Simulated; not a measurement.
# Offsets and T(E) for LiH/LiF, part 5 of 6

Is the second crystal in LiH/LiF a barrier for electrons, for holes, or both? The lead is LiH rock salt(001) and the layer set into it LiF rock salt(001), on a common net of side 2.878 Å (+1.5 % and +0.0 % against typed lattice constants near PBE's). Layer spacings come from each crystal relaxed along the normal on that net, and the joins take the mean spacing. The first steps treat the bulk crystals alone. r2SCAN has lattice constants of its own, so the true strain differs.

r2SCAN DFT, plane waves, PAW files (the session's first sound run).

So far, slowest decay in the lead, at its filling level (Å⁻¹): step 6 (T(E) of the stack, stack LiH 9 / LiF 2, barrier thickness …) 0.192.

The structure was built from a prototype and need not be the compound's stable phase.

### Step 10. Comparing the runs

Times are for 4 threads of Intel Xeon Platinum 8259CL at 2.50GHz (Skylake/Cascade Lake), shared host. Results by setting:

| no. | barrier thickness (Å) | potential step in the lower lead (meV) | time | memory (GiB) |
| --- | --- | --- | --- | --- |
| 1 | 3.95 | 1.2 | 9.5 s | 1.0 |
| 2 | 7.89 | 1.2 | 13 s | 1.3 |
| 3 | 11.83 | 1.2 | 18 s | 1.6 |
| 4 | 15.77 | 1.2 | 25 s | 1.8 |

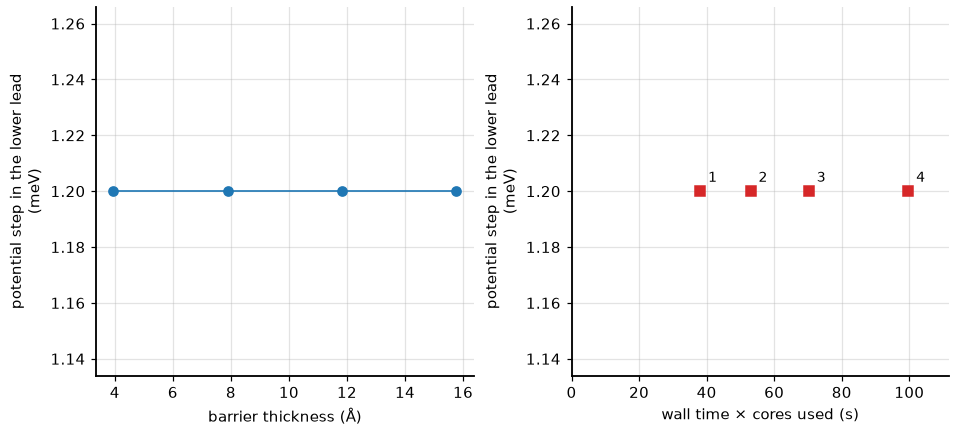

The series as plots; the last panel sets the first result against cost, with the runs numbered as in the table.

The runs together. The transmission, mean over the listed wavevectors by energy, zero at the highest filled level on the SCF mesh:

| energy (eV) | 3.95 | 7.89 | 11.83 | 15.77 |
| --- | --- | --- | --- | --- |
| -1.500 | 0.00446 | 2.5e-6 | 8.3e-10 | 2.2e-13 |
| -0.960 | 0.00288 | 9.5e-7 | 1.6e-10 | 2.0e-14 |
| -0.510 | 0.00180 | 4.5e-7 | 6.3e-11 | 7.2e-15 |
| 0.030 | 4.4e-4 | 1.0e-7 | 1.6e-11 | 2.7e-15 |
| 0.480 | 0 | 0 | 0 | 0 |
| 1.020 | 0 | 0 | 0 | 0 |
| 1.470 | 0 | 0 | 0 | 0 |
| 2.010 | 0 | 0 | 0 | 0 |
| 2.460 | 0 | 0 | 0 | 0 |
| 3.000 | 0 | 0 | 0 | 0 |
| 3.540 | 0 | 0 | 0 | 0 |
| 3.990 | 0.00276 | 1.2e-5 | 5.8e-8 | 2.7e-10 |
| 4.530 | 0.0160 | 1.5e-4 | 1.4e-6 | 1.3e-8 |
| 4.980 | 0.0261 | 4.8e-4 | 8.9e-6 | 1.6e-7 |

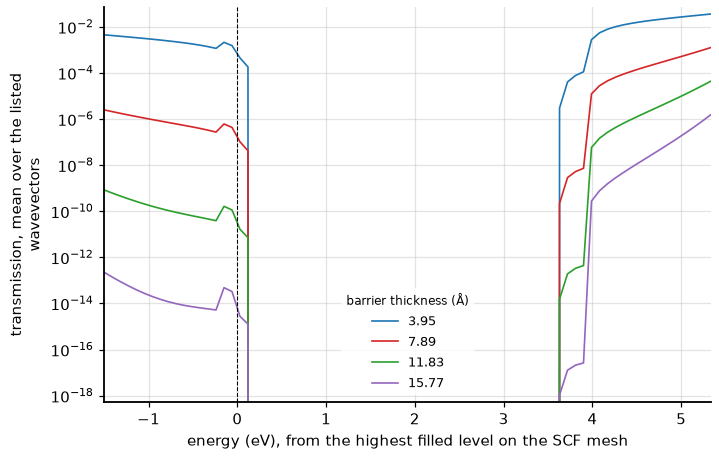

Transmission, mean over the listed wavevectors against energy.

### Step 11. Aligning the bands

This step: Band offsets by the line-up of averaged potentials, r2SCAN DFT, plane waves, PAW files.

The middles of both crystals in the thickest stack are taken as bulk-like. The averaged potential there ties each bulk run's band edges to one scale.

File align.yaml:

```yaml
offset:
  left: { bulk: { run: LiH.run }, window: [6.471, 10.457], period: 1.9929 }
  right: { bulk: { run: LiF.run }, window: [23.346, 27.285], period: 1.9695 }
  interface: { run: b8.run, axis: 3 }
```

Run with:

```sh
> dft align-bands align.yaml -- --threads 4 --pin off
```

Numbers of over 12 decimals in the logs are rounded to 6 here.

The log of the run:

```text
valence offset -4.073 eV, conduction offset +2.525 eV (right less left)
  left: levels by r2scan on the potential of r2scan; from 6.47 to 10.46 Å its average varies by 0.0009 eV and climbs by +0.0006; the bulk's density to 0.00 %
  right: levels by r2scan on the potential of r2scan; from 23.35 to 27.29 Å its average varies by 0.0002 eV and climbs by +0.0000; the bulk's density to 0.00 %
  line-up -2.6026 eV
```

Elapsed: 0.1 s, on 4 threads of Intel Xeon Platinum 8259CL at 2.50GHz (Skylake/Cascade Lake), shared host.

This step gave:

```yaml
valence_band_offset: -4.073 eV
conduction_band_offset: 2.525 eV
line_up_of_the_mean_potentials: -2.603 eV
climb_of_the_potential_across_the_left_window: 5.73e-4 eV
climb_of_the_potential_across_the_right_window: 3.25e-5 eV
```

The valence offset is -4.07 eV. Inside the windows the averaged potential varies by 9.0e-4 eV at most, within the program's limit of 0.03 eV. By hand: the valence edge lies +0.136 eV from the mean potential in the first crystal and -1.335 eV in the second, and the means differ by -2.603 eV across the join, so the offset is (-1.335) − (+0.136) + (-2.603) = -4.073 eV.

### Step 12. The alignment as a diagram

This step: Band alignment, r2SCAN DFT, plane waves, PAW files.

No new run: the edges on one scale.

The band alignment (eV, zero at the valence edge of the left side):

|  | conduction bottom | valence top |
| --- | --- | --- |
| LiH (r2SCAN) | 3.44 | 0.00 |
| LiF (r2SCAN) | 5.97 | -4.07 |

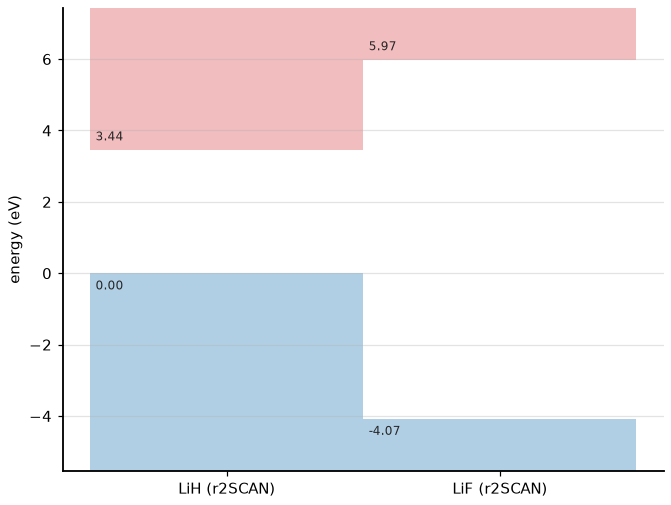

Band alignment. Shaded: valence and conduction bands.

### Step 13. Relaxing the interfaces

This step: r2SCAN DFT, plane waves, PAW files.

The stack is relaxed at a fixed cell, since the spacings at the joins were only estimated. The total length stays as laid. The atoms in the middle of the lead are held.

File input.yaml:

```yaml
crystal:
  lattice:
    - [2.878, 0.0, 0.0]
    - [0.0, 2.878, 0.0]
    - [1.439, 1.439, 33.6920124953]
  atoms:
    - { symbol: H, position: [0.0, 0.0, 0.0] }
    - { symbol: Li, position: [0.5, 0.5, 0.0] }
    - { symbol: H, position: [0.4704251879, 0.4704251879, 0.0591496242] }
    - { symbol: Li, position: [-0.0295748121, -0.0295748121, 0.0591496242] }
    - { symbol: H, position: [-0.0591496242, -0.0591496242, 0.1182992485] }
    - { symbol: Li, position: [0.4408503758, 0.4408503758, 0.1182992485] }
    - { symbol: H, position: [0.4112755636, 0.4112755636, 0.1774488727] }
    - { symbol: Li, position: [-0.0887244364, -0.0887244364, 0.1774488727] }
    - { symbol: H, position: [-0.1182992485, -0.1182992485, 0.2365984969] }
    - { symbol: Li, position: [0.3817007515, 0.3817007515, 0.2365984969] }
    - { symbol: H, position: [0.3521259394, 0.3521259394, 0.2957481212] }
    - { symbol: Li, position: [-0.1478740606, -0.1478740606, 0.2957481212] }
    - { symbol: H, position: [-0.1774488727, -0.1774488727, 0.3548977454] }
    - { symbol: Li, position: [0.3225511273, 0.3225511273, 0.3548977454] }
    - { symbol: H, position: [0.2929763152, 0.2929763152, 0.4140473697] }
    - { symbol: Li, position: [-0.2070236848, -0.2070236848, 0.4140473697] }
    - { symbol: H, position: [-0.2365984969, -0.2365984969, 0.4731969939] }
    - { symbol: Li, position: [0.2634015031, 0.2634015031, 0.4731969939] }
    - { symbol: F, position: [0.2339999288, 0.2339999288, 0.5320001424] }
    - { symbol: Li, position: [-0.2660000712, -0.2660000712, 0.5320001424] }
    - { symbol: F, position: [-0.2952284076, -0.2952284076, 0.5904568151] }
    - { symbol: Li, position: [0.2047715924, 0.2047715924, 0.5904568151] }
    - { symbol: F, position: [0.1755432561, 0.1755432561, 0.6489134878] }
    - { symbol: Li, position: [-0.3244567439, -0.3244567439, 0.6489134878] }
    - { symbol: F, position: [-0.3536850803, -0.3536850803, 0.7073701606] }
    - { symbol: Li, position: [0.1463149197, 0.1463149197, 0.7073701606] }
    - { symbol: F, position: [0.1170865833, 0.1170865833, 0.7658268333] }
    - { symbol: Li, position: [-0.3829134167, -0.3829134167, 0.7658268333] }
    - { symbol: F, position: [-0.412141753, -0.412141753, 0.824283506] }
    - { symbol: Li, position: [0.087858247, 0.087858247, 0.824283506] }
    - { symbol: F, position: [0.0586299106, 0.0586299106, 0.8827401788] }
    - { symbol: Li, position: [-0.4413700894, -0.4413700894, 0.8827401788] }
    - { symbol: F, position: [-0.4705984258, -0.4705984258, 0.9411968515] }
    - { symbol: Li, position: [0.0294015742, 0.0294015742, 0.9411968515] }
kpoints:
  mp_grid: { grid: [8, 8, 1] }
scf:
  occupations: { method: fixed }
  max_iter: 120
hamiltonian:
  xc: r2scan
relax:
  f_tol: 0.03
  max_steps: 40
  constraints: [{ sites: [2, 3, 4, 5, 6, 7, 8, 9, 10, 11, 12, 13, 14, 15] }]
output:
  forces: true
```

Run with:

```sh
> dft run input.yaml --threads 4 --pin off --max-ram 10240MiB --backend cpu --events-out ev --progress --plain --runs-dir out
```

The log of the run:

```text
[...]
Crystal: 34 atoms, lattice volume = 279.067 Å³
Basis set: ecut = 500 eV, 7175 PW (Γ), exchange–correlation on 96×96×1000 points (64 copies of the dense FFT grid, shifted against one another)
Bands: 92, of which v1, the nominal top of the filled ones, is band 58 counted from 1 (57 counted from 0)
Symmetry: 4 space group operations
k-points: 21 of 64
[...]
SCF iter   1: F=—  HF=-10143.979337 eV  |F-HF|=—  |Δ(HF+E_count)|=         —  Δρ=5.76e-3  dr2=1.03e-1  dr2_τ=2.78e-1  ethr=1.77e-3  ⟨swp⟩=5.0  Hψ=6396  notcnv=0  defer=644
[...]
SCF iter   6: F=-10144.644879 eV  HF=-10144.644878 eV  |F-HF|=2.12e-7  |Δ(HF+E_count)|=   6.83e-6  Δρ=2.50e-5  dr2=1.52e-6  dr2_τ=7.96e-8  ethr=1.75e-8  ⟨swp⟩=3.0  Hψ=3808  notcnv=0
SCF 1 converged in 6 iterations: F = -10144.644879 eV  dr2 = 1.52e-6
[...]
relax step   1: F+E_penalty+E_count = -10144.64487859 eV  Δ(F+E_penalty+E_count) = +0.000e0 eV  max|allowed force component| = 7.785e-2 eV/Å  Δτ_max = 0.0000 Å  (6 SCF iters, dr2 threshold 2.25e-5 eV, accepted)
[...]
SCF iter   6: F=-10144.644483 eV  HF=-10144.644483 eV  |F-HF|=1.12e-8  |Δ(HF+E_count)|=   1.98e-7  Δρ=3.75e-6  dr2=4.24e-8  dr2_τ=1.47e-9  ethr=8.62e-11  ⟨swp⟩=2.3  Hψ=4962  notcnv=0
SCF 2 converged in 6 iterations: F = -10144.644483 eV  dr2 = 4.24e-8
relax step   2: F+E_penalty+E_count = -10144.64448280 eV  Δ(F+E_penalty+E_count) = +3.958e-4 eV  max|allowed force component| = 8.618e-2 eV/Å  Δτ_max = 0.0330 Å  (6 SCF iters, rejected (line search))
SCF iter   1: F=—  HF=-10144.646753 eV  |F-HF|=—  |Δ(HF+E_count)|=         —  Δρ=7.38e-4  dr2=1.87e-3  dr2_τ=5.72e-4  ethr=2.98e-5  ⟨swp⟩=3.0  Hψ=2108  notcnv=0  defer=199
[...]
SCF iter   6: F=-10144.646317 eV  HF=-10144.646317 eV  |F-HF|=6.49e-10  |Δ(HF+E_count)|=   2.91e-8  Δρ=1.87e-6  dr2=1.02e-8  dr2_τ=3.94e-10  ethr=8.62e-11  ⟨swp⟩=3.4  Hψ=3875  notcnv=0
SCF 3 converged in 6 iterations: F = -10144.646317 eV  dr2 = 1.02e-8
[...]
relax step   3: F+E_penalty+E_count = -10144.64631695 eV  Δ(F+E_penalty+E_count) = -1.438e-3 eV  max|allowed force component| = 1.331e-2 eV/Å  Δτ_max = 0.0165 Å  (6 SCF iters, accepted)
[...]
SCF iter   2: F=-10144.646317 eV  HF=-10144.646317 eV  |F-HF|=5.86e-10  |Δ(HF+E_count)|=   1.21e-9  Δρ=1.11e-6  dr2=3.39e-9  dr2_τ=1.23e-10  ethr=8.80e-12  ⟨swp⟩=2.1  Hψ=3241  notcnv=0
SCF 4 converged in 2 iterations: F = -10144.646317 eV  dr2 = 3.39e-9
SCF converged after 2 iterations
Free energy (F): -10144.646317 eV
[...]
Internal energy: -10144.646317 eV  (E = F + TS)
E sigma→0 (E₀):  -10144.646317 eV
Fermi energy:    2.185843 eV
[...]
--- Forces (eV/Å), atoms counted from 1 ---
  atom   1  H      0.00000106     0.00000106     0.00863016
  atom   2  Li    -0.00000123    -0.00000123    -0.00595514
  atom   3  H      0.00000154     0.00000154     0.00042354
  atom   4  Li     0.00000107     0.00000107     0.00828076
  atom   5  H      0.00000035     0.00000035    -0.00037999
  atom   6  Li     0.00000268     0.00000268    -0.00153653
  atom   7  H      0.00000038     0.00000038    -0.00018914
  atom   8  Li     0.00000287     0.00000287    -0.00064682
  atom   9  H     -0.00000000    -0.00000000     0.00000000
  atom  10  Li    -0.00000000     0.00000000     0.00000000
  atom  11  H     -0.00000038    -0.00000038     0.00018914
  atom  12  Li    -0.00000287    -0.00000287     0.00064682
  atom  13  H     -0.00000035    -0.00000035     0.00037999
  atom  14  Li    -0.00000268    -0.00000268     0.00153653
  atom  15  H     -0.00000154    -0.00000154    -0.00042354
  atom  16  Li    -0.00000107    -0.00000107    -0.00828076
  atom  17  H     -0.00000106    -0.00000106    -0.00863016
  atom  18  Li     0.00000123     0.00000123     0.00595514
  atom  19  F     -0.00000562    -0.00000562     0.01329369
  atom  20  Li     0.00000267     0.00000267    -0.00664833
  atom  21  F      0.00000032     0.00000032     0.00062095
  atom  22  Li     0.00000001     0.00000001    -0.00122204
  atom  23  F      0.00000448     0.00000448    -0.00056010
  atom  24  Li    -0.00000337    -0.00000337     0.00062444
  atom  25  F      0.00000300     0.00000300     0.00043165
  atom  26  Li    -0.00000186    -0.00000186    -0.00018820
  atom  27  F     -0.00000300    -0.00000300    -0.00043165
  atom  28  Li     0.00000186     0.00000186     0.00018820
  atom  29  F     -0.00000448    -0.00000448     0.00056010
  atom  30  Li     0.00000337     0.00000337    -0.00062444
  atom  31  F     -0.00000032    -0.00000032    -0.00062095
  atom  32  Li    -0.00000001    -0.00000001     0.00122204
  atom  33  F      0.00000562     0.00000562    -0.01329369
  atom  34  Li    -0.00000267    -0.00000267     0.00664833
  max |Σ_I F_I| component: 2.96e-21 eV/Å
--- Relaxed structure (3 steps of the walk, 2 accepted, 0 SCFs on fresh bases) ---
  F+E_penalty+E_count = -10144.64631695 eV   max|allowed force component| = 1.331e-2 eV/Å
  atoms:
    - { symbol: H, position: [-0.000244686, -0.000244686, 0.000490436] }
    - { symbol: Li, position: [0.499928, 0.499928, 0.000144653] }
    - { symbol: H, position: [0.470425, 0.470425, 0.059150] }
    - { symbol: Li, position: [-0.029575, -0.029575, 0.059150] }
    - { symbol: H, position: [-0.059150, -0.059150, 0.118299] }
    - { symbol: Li, position: [0.440850, 0.440850, 0.118299] }
    - { symbol: H, position: [0.411276, 0.411276, 0.177449] }
    - { symbol: Li, position: [-0.088724, -0.088724, 0.177449] }
    - { symbol: H, position: [-0.118299, -0.118299, 0.236598] }
    - { symbol: Li, position: [0.381701, 0.381701, 0.236598] }
    - { symbol: H, position: [0.352126, 0.352126, 0.295748] }
    - { symbol: Li, position: [-0.147874, -0.147874, 0.295748] }
    - { symbol: H, position: [-0.177449, -0.177449, 0.354898] }
    - { symbol: Li, position: [0.322551, 0.322551, 0.354898] }
    - { symbol: H, position: [0.292976, 0.292976, 0.414047] }
    - { symbol: Li, position: [-0.207024, -0.207024, 0.414047] }
    - { symbol: H, position: [-0.236354, -0.236354, 0.472707] }
    - { symbol: Li, position: [0.263473, 0.263473, 0.473052] }
    - { symbol: F, position: [0.233981, 0.233981, 0.532035] }
    - { symbol: Li, position: [-0.266073, -0.266073, 0.532144] }
    - { symbol: F, position: [-0.295262, -0.295262, 0.590524] }
    - { symbol: Li, position: [0.204741, 0.204741, 0.590518] }
    - { symbol: F, position: [0.175525, 0.175525, 0.648952] }
    - { symbol: Li, position: [-0.324474, -0.324474, 0.648950] }
    - { symbol: F, position: [-0.353690, -0.353690, 0.707382] }
    - { symbol: Li, position: [0.146309, 0.146309, 0.707384] }
    - { symbol: F, position: [0.117092, 0.117092, 0.765815] }
    - { symbol: Li, position: [-0.382907, -0.382907, 0.765813] }
    - { symbol: F, position: [-0.412124, -0.412124, 0.824245] }
    - { symbol: Li, position: [0.087876, 0.087876, 0.824247] }
    - { symbol: F, position: [0.058664, 0.058664, 0.882673] }
    - { symbol: Li, position: [-0.441339, -0.441339, 0.882679] }
    - { symbol: F, position: [-0.470579, -0.470579, 0.941162] }
    - { symbol: Li, position: [0.029475, 0.029475, 0.941053] }
```

Wall time 40 s (4 threads); peak memory 1.8 GiB.

Step by step:

| step | energy less that of the first step (eV) | largest force component (eV/Å) |
| --- | --- | --- |
| 1 | 0.0000 | 0.0779 |
| 2 | 0.0004 | 0.0862 |
| 3 | -0.0014 | 0.0133 |

Relaxation step 2 was tried and not accepted.

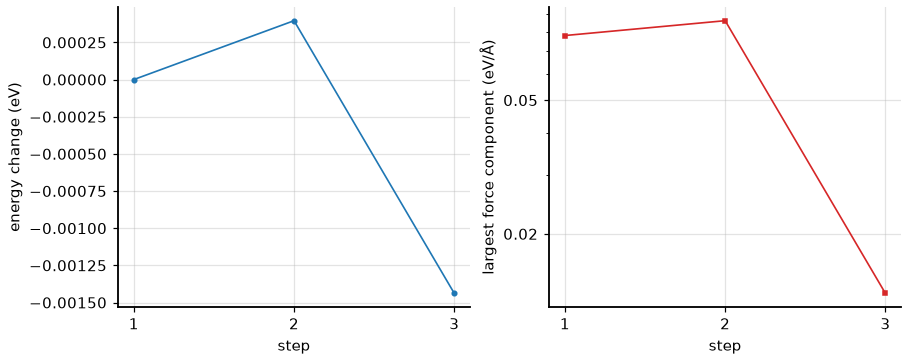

Energy and largest force along the relaxation.

The atoms that moved most (Å):

| atom | dx | dy | dz | length |
| --- | --- | --- | --- | --- |
| H17 | 0.000 | 0.000 | -0.017 | 0.017 |
| H1 | 0.000 | 0.000 | 0.017 | 0.017 |

This step gave:

```yaml
free_energy: -10144.6463 eV
fermi_energy: 2.186 eV
```

The largest force component on a free atom ends at 0.013 eV/Å.

(Continued in part 6 of 6.)

[Logs are printed without paths, hosts, clocks, repeated set-up lines and the standing remarks that a program may print on its own settings, such as how far it seeks lower states.]

[Hosts, paths, dates, database ids (printed as entryN), source tags and the programs' standing remarks are cut or masked in the printed files.]
